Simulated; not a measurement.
## Electronic structure of Al2O3 (slab) in real space

```yaml
crystal:
  lattice:
    - [4.75900, 0.00000, 0.00000]
    - [-2.37950, 4.12141, 0.00000]
    - [0.00000, 0.00000, 28.50081]
  atoms:
    - { symbol: Al, position: [0.00000, 0.00000, 0.34961] }
    - { symbol: Al, position: [0.66667, 0.33333, 0.50903] }
    - { symbol: Al, position: [0.66667, 0.33333, 0.41630] }
    - { symbol: Al, position: [0.33333, 0.66667, 0.56817] }
    - { symbol: Al, position: [0.00000, 0.00000, 0.49097] }
    - { symbol: Al, position: [0.00000, 0.00000, 0.58370] }
    - { symbol: Al, position: [0.66667, 0.33333, 0.65039] }
    - { symbol: Al, position: [0.66667, 0.33333, 0.30586] }
    - { symbol: Al, position: [0.33333, 0.66667, 0.34029] }
    - { symbol: Al, position: [0.33333, 0.66667, 0.43183] }
    - { symbol: O, position: [0.30621, 0.98323, 0.30941] }
    - { symbol: O, position: [0.01677, 0.32299, 0.30941] }
    - { symbol: O, position: [0.67701, 0.69379, 0.30941] }
    - { symbol: O, position: [0.97358, 0.33477, 0.46194] }
    - { symbol: O, position: [0.66523, 0.63881, 0.46194] }
    - { symbol: O, position: [0.36119, 0.02642, 0.46194] }
    - { symbol: O, position: [0.64501, 0.66750, 0.61486] }
    - { symbol: O, position: [0.33250, 0.97751, 0.61486] }
    - { symbol: O, position: [0.02249, 0.35499, 0.61486] }
    - { symbol: O, position: [0.69308, 0.99856, 0.53806] }
    - { symbol: O, position: [0.00144, 0.69452, 0.53806] }
    - { symbol: O, position: [0.30548, 0.30692, 0.53806] }
    - { symbol: O, position: [0.02166, 0.66584, 0.38514] }
    - { symbol: O, position: [0.33416, 0.35582, 0.38514] }
    - { symbol: O, position: [0.64418, 0.97834, 0.38514] }
    - { symbol: Al, position: [0.00000, 0.00000, 0.69414] }
    - { symbol: Al, position: [0.33333, 0.66667, 0.65971] }
    - { symbol: O, position: [0.36045, 0.35011, 0.69059] }
    - { symbol: O, position: [0.64989, 0.01035, 0.69059] }
    - { symbol: O, position: [0.98965, 0.63955, 0.69059] }
```

PAW files of the earlier set (soft_1).

Method: DFT PBEsol, scalar-relativistic, plane waves, PAW.

Core electrons are frozen (PAW), and the valence fields are smoothed inside the atomic spheres.

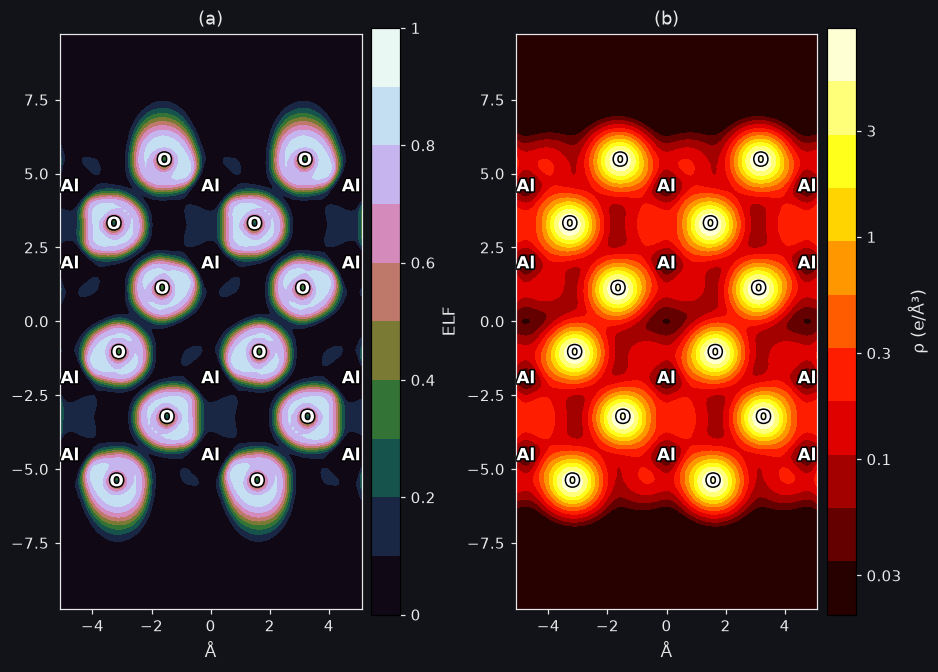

Figure 1. (a) ELF; (b) valence pseudo-density on the (010) plane of the calculation cell, a cut from vacuum to vacuum.

**Read the bonding off the picture.**

- The section cuts through Al and O sites.
- Al–O (1.80 Å): the density is about 0.72 e/Å³ at the midpoint; the ELF peaks at about 0.85 in the valence shell of O, 0.7 Å from its nucleus, and is about 0.80 at the midpoint.
- Al–O (1.86 Å): ρ at the midpoint is about 0.64 e/Å³; the ELF peaks at about 0.85 in the valence shell of O, 0.7 Å from its nucleus, and is about 0.80 at the midpoint.
- Al–O (1.96 Å): ρ is about 0.53 e/Å³ halfway; the ELF peaks at about 0.85 in the valence shell of O, 0.7 Å from its nucleus, and is about 0.75 at the midpoint.
- The density dies away to nearly zero in the vacuum.
- The ELF also peaks beside O, away from the bonds: lone-pair regions.

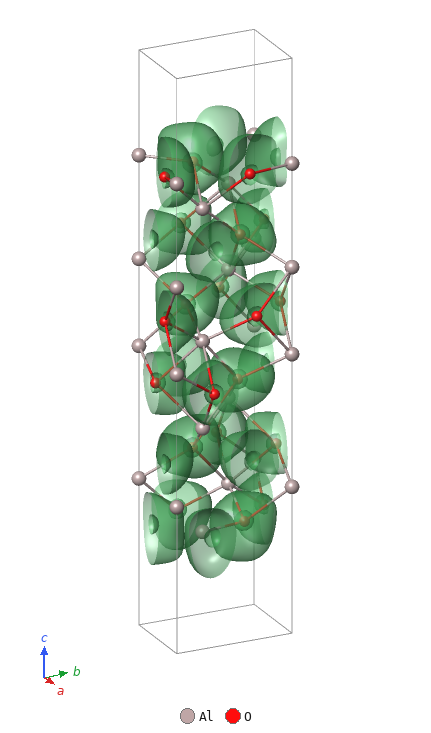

Figure 2. Isosurface of the electron localisation function at 0.6 (green), seen slightly off an axis. Core shells and regions of very low density are left out. Sticks mark near contacts.

**Describe the localisation domains.**

At this value the surface marks out 18 regions on O in which the atom's valence shell and bonds are merged, counted in one cell of 30 atoms. Counts are for one cell; the picture repeats the cell along the surface. Along the contacts the grid gives the following. Al–O (1.69 Å): the ELF peaks at about 0.85 in the valence shell of O, 0.8 Å from its nucleus, and is about 0.85 at the midpoint.

**Does the calculation give a band gap?**

It is gapped, with a Kohn–Sham gap of 4.9 eV on the k-point mesh (the band edges may lie off the mesh, which would make the gap smaller).

Time and hardware: the PBEsol relaxation behind this (30 atoms in its input) took 17 s of wall time on 16 threads of Intel Xeon Platinum 8259CL (Skylake/Cascade Lake), with a peak memory of 1.6 GiB. Command: `dft run input.yaml --threads 16 --pin off --max-ram 49152MiB --backend cpu --events-out ev --progress --plain --runs-dir out`. The host was shared with other jobs. The program was a development build.
